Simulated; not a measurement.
# Na on Pd(111): change of the work function, part 2 of 3

How does Na on the fcc site change the work function of Pd(111) as the layer fills?

Plane-wave DFT, PBE, built-in PAW.

So far, work function, upper face (eV): step 2 (the clean slab) 5.27.

### Step 3. Adsorbate added, k-mesh 4×4×1, coverage 0.111 ML

System of this step: Na/Pd(111). The cell holds 37 atoms: 36 Pd and 1 Na. Its edges and angles: a = 8.252 Å, b = 8.252 Å, c = 27.554 Å, α = 90.0°, β = 90.0°, γ = 60.0°. Vacuum lies along c.

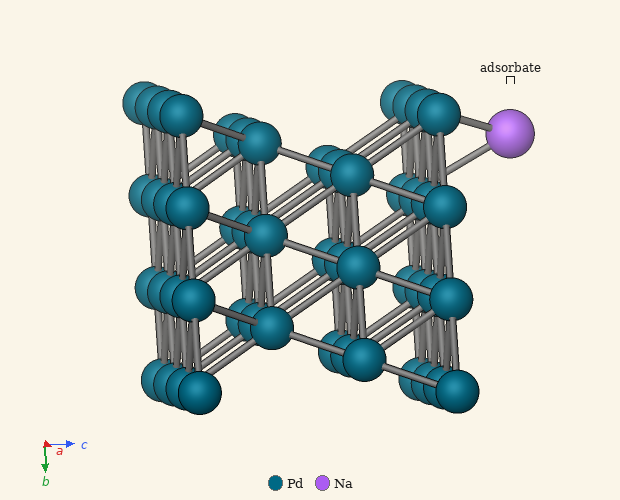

The cell of this step (palladium blue, sodium purple). Some periodic images of atoms are drawn too.

The clean slab as it ended is repeated in the plane and the adsorbate is set on one face; the cell's size fixes the coverage, and the k-mesh shrinks with it to keep the sampling density about even. Adsorbate and upper layers relax, since the dipole depends on the height.

input.yaml

```yaml
crystal:
  lattice:
    - [8.2519361365, 0.0, 0.0]
    - [4.1259680682, 7.1463863246, 0.0]
    - [0.0, 0.0, 27.5541563725]
  atoms:
    - { symbol: Pd, position: [0.0, 0.0, 0.3266294884] }
    - { symbol: Pd, position: [0.1111111111, 0.1111111111, 0.4081377922] }
    - { symbol: Pd, position: [0.2222222222, 0.2222222222, 0.491391738] }
    - { symbol: Pd, position: [0.0, 0.0, 0.5749992896] }
    - { symbol: Pd, position: [0.0, 0.3333333333, 0.3266294884] }
    - { symbol: Pd, position: [0.1111111111, 0.4444444444, 0.4081377922] }
    - { symbol: Pd, position: [0.2222222222, 0.5555555556, 0.491391738] }
    - { symbol: Pd, position: [0.0, 0.3333333333, 0.5749992896] }
    - { symbol: Pd, position: [0.0, 0.6666666667, 0.3266294884] }
    - { symbol: Pd, position: [0.1111111111, 0.7777777778, 0.4081377922] }
    - { symbol: Pd, position: [0.2222222222, 0.8888888889, 0.491391738] }
    - { symbol: Pd, position: [0.0, 0.6666666667, 0.5749992896] }
    - { symbol: Pd, position: [0.3333333333, 0.0, 0.3266294884] }
    - { symbol: Pd, position: [0.4444444444, 0.1111111111, 0.4081377922] }
    - { symbol: Pd, position: [0.5555555556, 0.2222222222, 0.491391738] }
    - { symbol: Pd, position: [0.3333333333, 0.0, 0.5749992896] }
    - { symbol: Pd, position: [0.3333333333, 0.3333333333, 0.3266294884] }
    - { symbol: Pd, position: [0.4444444444, 0.4444444444, 0.4081377922] }
    - { symbol: Pd, position: [0.5555555556, 0.5555555556, 0.491391738] }
    - { symbol: Pd, position: [0.3333333333, 0.3333333333, 0.5749992896] }
    - { symbol: Pd, position: [0.3333333333, 0.6666666667, 0.3266294884] }
    - { symbol: Pd, position: [0.4444444444, 0.7777777778, 0.4081377922] }
    - { symbol: Pd, position: [0.5555555556, 0.8888888889, 0.491391738] }
    - { symbol: Pd, position: [0.3333333333, 0.6666666667, 0.5749992896] }
    - { symbol: Pd, position: [0.6666666667, 0.0, 0.3266294884] }
    - { symbol: Pd, position: [0.7777777778, 0.1111111111, 0.4081377922] }
    - { symbol: Pd, position: [0.8888888889, 0.2222222222, 0.491391738] }
    - { symbol: Pd, position: [0.6666666667, 0.0, 0.5749992896] }
    - { symbol: Pd, position: [0.6666666667, 0.3333333333, 0.3266294884] }
    - { symbol: Pd, position: [0.7777777778, 0.4444444444, 0.4081377922] }
    - { symbol: Pd, position: [0.8888888889, 0.5555555556, 0.491391738] }
    - { symbol: Pd, position: [0.6666666667, 0.3333333333, 0.5749992896] }
    - { symbol: Pd, position: [0.6666666667, 0.6666666667, 0.3266294884] }
    - { symbol: Pd, position: [0.7777777778, 0.7777777778, 0.4081377922] }
    - { symbol: Pd, position: [0.8888888889, 0.8888888889, 0.491391738] }
    - { symbol: Pd, position: [0.6666666667, 0.6666666667, 0.5749992896] }
    - { symbol: Na, position: [0.1111111111, 0.1111111111, 0.6733705116] }
kpoints:
  mp_grid: { grid: [4, 4, 1] }
hamiltonian:
  xc: pbe
scf:
  occupations: { method: fermi_dirac, width: 0.1 }
  convergence: { dr2_threshold: 1.0e-08 }
efield:
  axis: 3
  dipole_correction: true
  ramp_position: 0.97
  ramp_width: 0.06
relax:
  f_tol: 0.02
  max_steps: 60
  constraints:
    - { sites: [0, 1, 4, 5, 8, 9, 12, 13, 16, 17, 20, 21, 24, 25, 28, 29, 32, 33] }
output:
  write_potential: true
  write_density: true
  volumetric_format: npy
```

The run is started by

```bash
$ dft run input.yaml --threads 4 --pin off --max-ram 16384MiB --backend cpu --events-out ev --progress --plain --runs-dir out
```

Numbers of over 12 decimals in the logs are rounded to 6 here.

The program printed:

```text
[...]
Crystal: 37 atoms, lattice volume = 1624.911 Å³
Basis set: ecut = 420 eV, 31731 PW (Γ), exchange–correlation on 120×120×384 points (8 copies of the dense FFT grid, shifted against one another)
Bands: 395, of which v1, the nominal top of the filled ones, is band 329 counted from 1 (328 counted from 0)
Symmetry: 6 space group operations
[...]
k-points: 4 of 16 (time reversal used)
[...]
SCF iter   1: F=—  HF=-252501.761849 eV  |F-HF|=—  |Δ(HF+E_count)|=         —  Δρ=9.52e-3  dr2=1.20e1  ethr=1.77e-3  p=0.765 e·Å  D=8.52e-2 V/Å  ΔV_dip=-2.35 eV  dr2_dipole=1.26e0  V_vac-E_F(+/−)=2.54/4.89 eV  ⟨swp⟩=7.0  Hψ=6584  notcnv=0  defer=76
[...]
SCF iter  13: F=-252501.508776 eV  HF=-252501.508776 eV  |F-HF|=1.09e-8  |Δ(HF+E_count)|=   1.47e-7  Δρ=2.98e-7  dr2=2.62e-9  ethr=1.52e-12  p=0.876 e·Å  D=9.76e-2 V/Å  ΔV_dip=-2.69 eV  dr2_dipole=6.32e-11  V_vac-E_F(+/−)=2.57/5.26 eV  ⟨swp⟩=8.0  Hψ=9272  notcnv=0
SCF 1 converged in 13 iterations: F = -252501.508776 eV  dr2 = 2.62e-9
[...]
relax step   1: F+E_penalty+E_count = -252501.50877612 eV  Δ(F+E_penalty+E_count) = +0.000e0 eV  max|allowed force component| = 7.445e-1 eV/Å  Δτ_max = 0.0000 Å  (13 SCF iters, accepted)
[...]
SCF iter  12: F=-252501.600650 eV  HF=-252501.600650 eV  |F-HF|=8.38e-9  |Δ(HF+E_count)|=   2.58e-8  Δρ=2.91e-7  dr2=3.99e-9  ethr=1.52e-12  p=0.807 e·Å  D=8.98e-2 V/Å  ΔV_dip=-2.48 eV  dr2_dipole=1.46e-10  V_vac-E_F(+/−)=2.78/5.26 eV  ⟨swp⟩=8.0  Hψ=9122  notcnv=0
SCF 2 converged in 12 iterations: F = -252501.600650 eV  dr2 = 3.99e-9
relax step   2: F+E_penalty+E_count = -252501.60064951 eV  Δ(F+E_penalty+E_count) = -9.187e-2 eV  max|allowed force component| = 5.041e-1 eV/Å  Δτ_max = 0.1456 Å  (12 SCF iters, accepted)
SCF iter   1: F=—  HF=-252501.645351 eV  |F-HF|=—  |Δ(HF+E_count)|=         —  Δρ=1.35e-3  dr2=1.78e-1  ethr=3.87e-4  p=0.807 e·Å  D=8.98e-2 V/Å  ΔV_dip=-2.48 eV  dr2_dipole=5.74e-2  V_vac-E_F(+/−)=2.79/5.26 eV  ⟨swp⟩=5.5  Hψ=4237  notcnv=0  defer=138
[...]
SCF iter  12: F=-252501.651746 eV  HF=-252501.651746 eV  |F-HF|=6.69e-9  |Δ(HF+E_count)|=   2.74e-8  Δρ=2.49e-7  dr2=1.87e-9  ethr=1.52e-12  p=0.716 e·Å  D=7.97e-2 V/Å  ΔV_dip=-2.20 eV  dr2_dipole=2.14e-11  V_vac-E_F(+/−)=3.06/5.26 eV  ⟨swp⟩=8.0  Hψ=9036  notcnv=0
SCF 3 converged in 12 iterations: F = -252501.651746 eV  dr2 = 1.87e-9
relax step   3: F+E_penalty+E_count = -252501.65174592 eV  Δ(F+E_penalty+E_count) = -5.110e-2 eV  max|allowed force component| = 4.248e-2 eV/Å  Δτ_max = 0.1960 Å  (12 SCF iters, accepted)
SCF iter   1: F=—  HF=-252501.650996 eV  |F-HF|=—  |Δ(HF+E_count)|=         —  Δρ=4.43e-4  dr2=3.83e-3  ethr=3.39e-6  p=0.716 e·Å  D=7.97e-2 V/Å  ΔV_dip=-2.20 eV  dr2_dipole=4.79e-4  V_vac-E_F(+/−)=3.06/5.26 eV  ⟨swp⟩=3.5  Hψ=3226  notcnv=0  defer=150
[...]
SCF iter  10: F=-252501.652555 eV  HF=-252501.652555 eV  |F-HF|=6.29e-9  |Δ(HF+E_count)|=   2.68e-8  Δρ=2.97e-7  dr2=3.37e-9  ethr=1.52e-12  p=0.721 e·Å  D=8.03e-2 V/Å  ΔV_dip=-2.21 eV  dr2_dipole=7.96e-13  V_vac-E_F(+/−)=3.05/5.26 eV  ⟨swp⟩=7.5  Hψ=8337  notcnv=0
SCF 4 converged in 10 iterations: F = -252501.652555 eV  dr2 = 3.37e-9
relax step   4: F+E_penalty+E_count = -252501.65255478 eV  Δ(F+E_penalty+E_count) = -8.089e-4 eV  max|allowed force component| = 9.080e-3 eV/Å  Δτ_max = 0.0077 Å  (10 SCF iters, accepted)
NSCF: frozen V_eff on 4 k-points
[...]
SCF converged after 10 iterations
Free energy (F): -252501.652555 eV
[...]
Internal energy: -252499.214876 eV  (E = F + TS)
E sigma→0 (E₀):  -252500.433716 eV
Entropy (-TS):   -2.437678 eV (-65.883 meV/atom)
Fermi energy:    3.780570 eV
Dipole field:    D = 0.080286 V/Å  (p = 0.720954 e·Å, saw-weighted, corrected)
Work function:   Φ+ = 3.0455 eV   Φ− = 5.2577 eV
[...]
--- Forces (eV/Å), atoms counted from 1 ---
  atom   1  Pd     0.00503634     0.00290773    -0.31072087
  atom   2  Pd     0.00000000     0.00000000     0.31488998
  atom   3  Pd     0.00057759     0.00033347     0.00532578
  atom   4  Pd     0.00309135     0.00178479     0.00440565
  atom   5  Pd     0.00000000    -0.00581546    -0.31072087
  atom   6  Pd     0.00901282     0.00855554     0.30591319
  atom   7  Pd     0.00171017    -0.00098737     0.00666080
  atom   8  Pd     0.00000000    -0.00356958     0.00440565
  atom   9  Pd     0.00822282    -0.00474745    -0.30013748
  atom  10  Pd    -0.00290290    -0.01208310     0.30591319
  atom  11  Pd     0.00000000    -0.00066694     0.00532578
  atom  12  Pd     0.00378243    -0.00218379     0.00252377
  atom  13  Pd    -0.00503634     0.00290773    -0.31072087
  atom  14  Pd     0.01191572     0.00352756     0.30591319
  atom  15  Pd    -0.00000000     0.00197473     0.00666080
  atom  16  Pd    -0.00309135     0.00178479     0.00440565
  atom  17  Pd     0.00191910     0.00110800    -0.31236349
  atom  18  Pd     0.00000000     0.00000000     0.35550394
  atom  19  Pd    -0.00171017    -0.00098737     0.00666080
  atom  20  Pd     0.00205467     0.00118626    -0.00226213
  atom  21  Pd     0.00000000    -0.00221599    -0.31236349
  atom  22  Pd     0.00290290    -0.01208310     0.30591319
  atom  23  Pd    -0.00013363     0.00007715     0.00032749
  atom  24  Pd     0.00000000    -0.00237252    -0.00226213
  atom  25  Pd    -0.00000000     0.00949489    -0.30013748
  atom  26  Pd    -0.01191572     0.00352756     0.30591319
  atom  27  Pd    -0.00057759     0.00033347     0.00532578
  atom  28  Pd    -0.00000000     0.00436757     0.00252377
  atom  29  Pd    -0.00191910     0.00110800    -0.31236349
  atom  30  Pd    -0.00901282     0.00855554     0.30591319
  atom  31  Pd     0.00000000    -0.00015430     0.00032749
  atom  32  Pd    -0.00205467     0.00118626    -0.00226213
  atom  33  Pd    -0.00822282    -0.00474745    -0.30013748
  atom  34  Pd     0.00000000     0.00000000     0.22194197
  atom  35  Pd     0.00013363     0.00007715     0.00032749
  atom  36  Pd    -0.00378243    -0.00218379     0.00252377
  atom  37  Na    -0.00000000    -0.00000000    -0.00907996
  max |Σ_I F_I| component: 1.36e-5 eV/Å
--- Band table (eV) ---
  k-point 0: bands = [... 325 lower, 3.5016, 3.5231, 3.5231, 3.5395, 3.5408, 3.5801, 3.5801, 3.5954, ... 62 higher]
  k-point 1: bands = [... 325 lower, 3.6363, 3.6392, 3.6470, 3.6878, 3.7209, 3.7778, 3.7781, 3.7911, ... 62 higher]
  k-point 2: bands = [... 325 lower, 3.7406, 3.7476, 3.7482, 3.7925, 3.8398, 3.8507, 3.9408, 3.9425, ... 62 higher]
  k-point 3: bands = [... 325 lower, 3.7611, 3.7651, 3.7968, 3.7993, 3.8264, 3.8296, 3.8418, 3.9444, ... 62 higher]
--- Relaxed structure (4 steps of the walk, 4 accepted, 0 SCFs on fresh bases) ---
  F+E_penalty+E_count = -252501.65255478 eV   max|allowed force component| = 9.080e-3 eV/Å
  atoms:
    - { symbol: Pd, position: [1.1111113280699722e-11, 1.1111113280699718e-11, 0.326629] }
    - { symbol: Pd, position: [0.111111, 0.111111, 0.4081377922] }
    - { symbol: Pd, position: [0.222493, 0.222493, 0.491375] }
    - { symbol: Pd, position: [-0.000999129, -0.000999129, 0.574628] }
    - { symbol: Pd, position: [1.1111084274872951e-11, 0.333333, 0.326629] }
    - { symbol: Pd, position: [0.111111, 0.444444, 0.4081377922] }
    - { symbol: Pd, position: [0.222441, 0.555446, 0.491838] }
    - { symbol: Pd, position: [-0.000999129, 0.335332, 0.574628] }
    - { symbol: Pd, position: [-2.2222224060897133e-11, 0.666667, 0.326629] }
    - { symbol: Pd, position: [0.111111, 0.777778, 0.4081377922] }
    - { symbol: Pd, position: [0.222493, 0.888348, 0.491375] }
    - { symbol: Pd, position: [-4.884430176177457e-5, 0.666691, 0.575549] }
    - { symbol: Pd, position: [0.333333, 1.1111113280699718e-11, 0.326629] }
    - { symbol: Pd, position: [0.444444, 0.111111, 0.4081377922] }
    - { symbol: Pd, position: [0.555446, 0.222441, 0.491838] }
    - { symbol: Pd, position: [0.335332, -0.000999129, 0.574628] }
    - { symbol: Pd, position: [0.333333, 0.333333, 0.326629] }
    - { symbol: Pd, position: [0.444444, 0.444444, 0.4081377922] }
    - { symbol: Pd, position: [0.555446, 0.555446, 0.491838] }
    - { symbol: Pd, position: [0.333090, 0.333090, 0.576108] }
    - { symbol: Pd, position: [0.333333, 0.666667, 0.326629] }
    - { symbol: Pd, position: [0.444444, 0.777778, 0.4081377922] }
    - { symbol: Pd, position: [0.556154, 0.888590, 0.491358] }
    - { symbol: Pd, position: [0.333090, 0.667154, 0.576108] }
    - { symbol: Pd, position: [0.666667, -2.22222043069289e-11, 0.326629] }
    - { symbol: Pd, position: [0.777778, 0.111111, 0.4081377922] }
    - { symbol: Pd, position: [0.888348, 0.222493, 0.491375] }
    - { symbol: Pd, position: [0.666691, -4.8844301761728265e-5, 0.575549] }
    - { symbol: Pd, position: [0.666667, 0.333333, 0.326629] }
    - { symbol: Pd, position: [0.777778, 0.444444, 0.4081377922] }
    - { symbol: Pd, position: [0.888590, 0.556154, 0.491358] }
    - { symbol: Pd, position: [0.667154, 0.333090, 0.576108] }
    - { symbol: Pd, position: [0.666667, 0.666667, 0.326629] }
    - { symbol: Pd, position: [0.777778, 0.777778, 0.4081377922] }
    - { symbol: Pd, position: [0.888590, 0.888590, 0.491358] }
    - { symbol: Pd, position: [0.666691, 0.666691, 0.575549] }
    - { symbol: Na, position: [0.111111, 0.111111, 0.661202] }
```

The job ended after 6.5 min (4 threads of Intel Xeon Platinum 8259CL at 2.50GHz (Skylake/Cascade Lake), shared host; peak memory 11 GiB; 20 min of CPU time).

The steps of the relaxation:

```csv
step,energy less that of the first step (eV),largest force component (eV/Å)
1,0.0000,0.7445
2,-0.0919,0.5041
3,-0.1430,0.0425
4,-0.1438,0.0091
```

The run keeps the 6 symmetry operations that it works with, so distortions that break them were not tested.

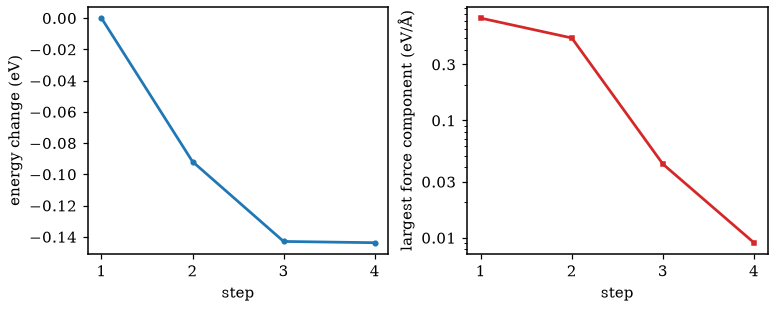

Energy and largest force along the relaxation.

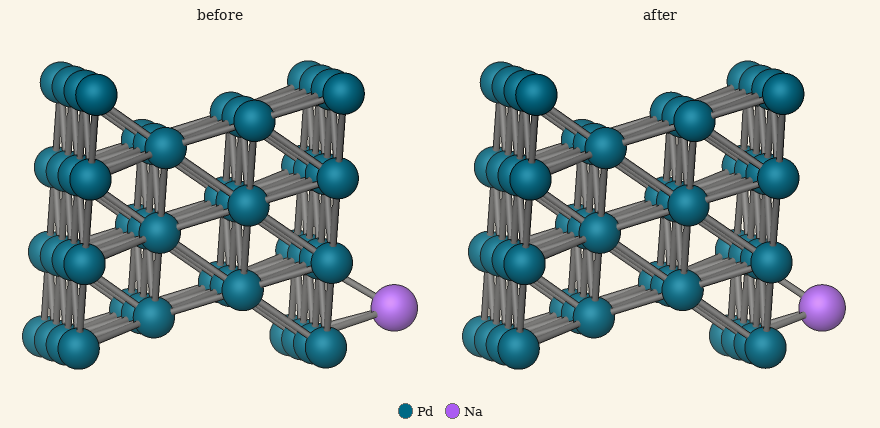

The structure before and after the relaxation, drawn at the same scale.

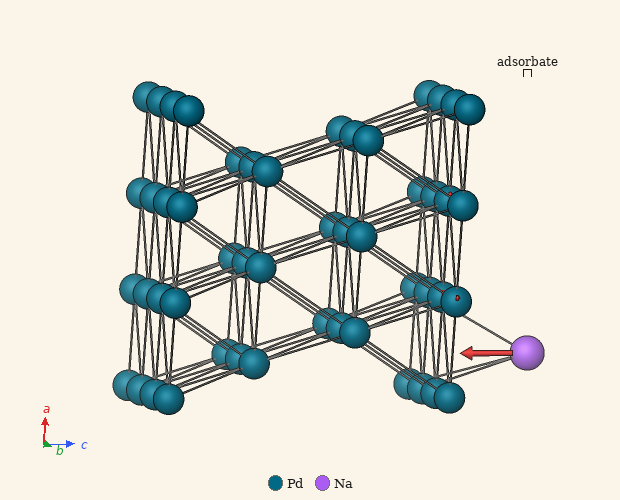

Displacements in the relaxation, exaggerated; the longest in the cell stands for 0.34 Å. Some periodic images of atoms are drawn too.

The atoms that moved most (Å):

```csv
atom,dx,dy,dz,length
Na37,0.000,0.000,-0.335,0.335
Pd32,0.003,-0.002,0.031,0.031
Pd24,0.000,0.003,0.031,0.031
Pd20,-0.003,-0.002,0.031,0.031
Pd16,0.012,-0.007,-0.010,0.018
Pd8,0.000,0.014,-0.010,0.018
Pd4,-0.012,-0.007,-0.010,0.018
Pd36,0.000,0.000,0.015,0.015
```

Final coordinates:

```
Pd Na
1.0
     8.25194    0.00000    0.00000
     4.12597    7.14639    0.00000
     0.00000    0.00000   27.55416
Pd Na
36 1
Direct
  0.00000 0.00000 0.32663
  0.11111 0.11111 0.40814
  0.22249 0.22249 0.49138
  0.99900 0.99900 0.57463
  0.00000 0.33333 0.32663
  0.11111 0.44444 0.40814
  0.22244 0.55545 0.49184
  0.99900 0.33533 0.57463
  0.00000 0.66667 0.32663
  0.11111 0.77778 0.40814
  0.22249 0.88835 0.49138
  0.99995 0.66669 0.57555
  0.33333 0.00000 0.32663
  0.44444 0.11111 0.40814
  0.55545 0.22244 0.49184
  0.33533 0.99900 0.57463
  0.33333 0.33333 0.32663
  0.44444 0.44444 0.40814
  0.55545 0.55545 0.49184
  0.33309 0.33309 0.57611
  0.33333 0.66667 0.32663
  0.44444 0.77778 0.40814
  0.55615 0.88859 0.49136
  0.33309 0.66715 0.57611
  0.66667 0.00000 0.32663
  0.77778 0.11111 0.40814
  0.88835 0.22249 0.49138
  0.66669 0.99995 0.57555
  0.66667 0.33333 0.32663
  0.77778 0.44444 0.40814
  0.88859 0.55615 0.49136
  0.66715 0.33309 0.57611
  0.66667 0.66667 0.32663
  0.77778 0.77778 0.40814
  0.88859 0.88859 0.49136
  0.66669 0.66669 0.57555
  0.11111 0.11111 0.66120
```

This step gave:

```
energy at zero smearing        : -252500.4337 eV
work function, upper face      : 3.045 eV
work function, lower face      : 5.258 eV
dipole along the normal        : 0.7210 e·Å
step between the vacuum levels : -2.212 eV
```

Running mean over 2.246 Å of the planar mean; the ramp of the sawtooth is left out. The electron's electrostatic potential energy less the Fermi level by z:

```csv
z (Å),electron's electrostatic potential energy less the Fermi level (eV)
4,5.26
6,5.20
8,-3.10
10,-8.48
12,-8.21
14,-8.26
16,-8.06
18,2.85
20,3.01
22,3.04
24,3.05
```

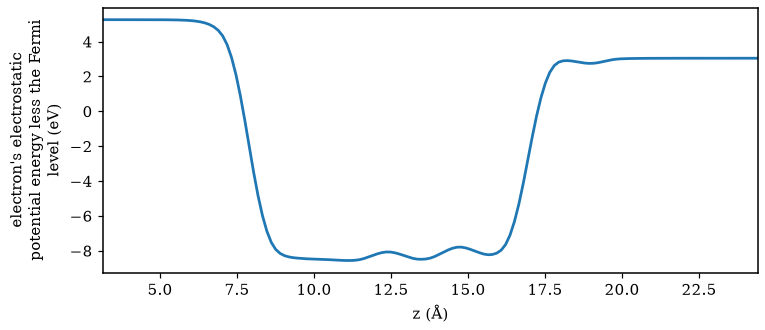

Electron's electrostatic potential energy less the Fermi level against z.

The relaxation took 4 steps and lowered the energy by 0.14 eV; the largest force on the free atoms ends at 0.0091 eV/Å.

The covered face has 3.05 eV, -2.22 eV against the clean one; the bare back face has moved by +0.01 eV, a measure of how thin the slab is.

[end of part 2 of 3]

[Logs are printed without paths, hosts, clocks, repeated set-up lines and the standing remarks that a program may print on its own settings, such as how far it seeks lower states.]

[Hosts, paths, dates, database ids (printed as entryN), source tags and the programs' standing remarks are cut or masked in the printed files.]

[Maps of the electrostatic potential energy from the program leave out the sawtooth potential of an applied field or a dipole correction, so their vacuum need not be flat; planar profiles and work functions include it.]
